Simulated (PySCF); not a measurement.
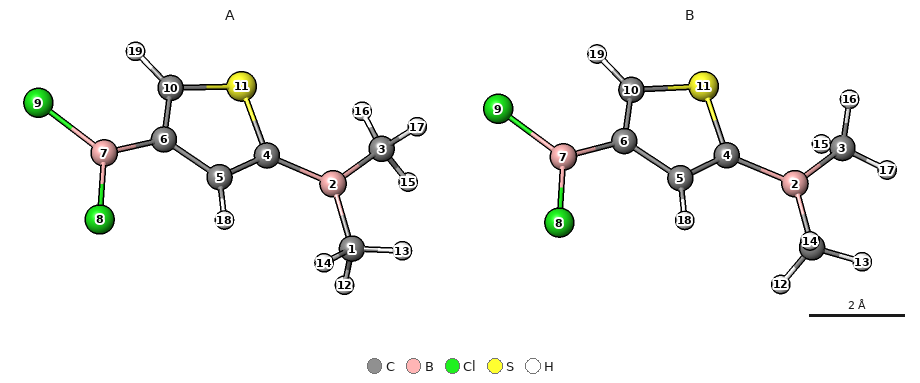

Two geometries of C6H8B2Cl2S, drawn at one scale. One is the start of a relaxation, the other its converged end. A ball-and-stick model, seen at a tilt.

All numbers below come from PySCF, PBE0-D3(BJ)/def2-SVP geometry optimisation, gas phase. 

Question: Which of the two is the end point?

Answer: Structure A is the relaxed one. The start comes from GFN2-xTB. Its atoms were then displaced at random by about 0.01 Å. The atom that moves furthest after the best rigid fit is H15 (1.33 Å). Largest moves by element: H 1.33 Å, Cl 0.19 Å, C 0.15 Å, B 0.13 Å, S 0.05 Å. Some distances before and after: C3–H17 1.062 → 1.106 Å, C1–H12 1.067 → 1.107 Å, B7–Cl8 1.718 → 1.756 Å, C4–C5 1.348 → 1.381 Å. Bond angles that change, for instance: B2–C3–H17 114.9° → 107.1°, B2–C3–H16 111.0° → 115.9°, B2–C1–H12 111.3° → 106.7°. Among other motions, torsion angles change about B2–C3 by about 75°, C1–B2 by about 40°. Over 27 geometry steps the energy falls by 25.8 kJ/mol. The run took 4.8 min on 2 threads of Intel(R) Xeon(R) 6975P-C, on a shared host.
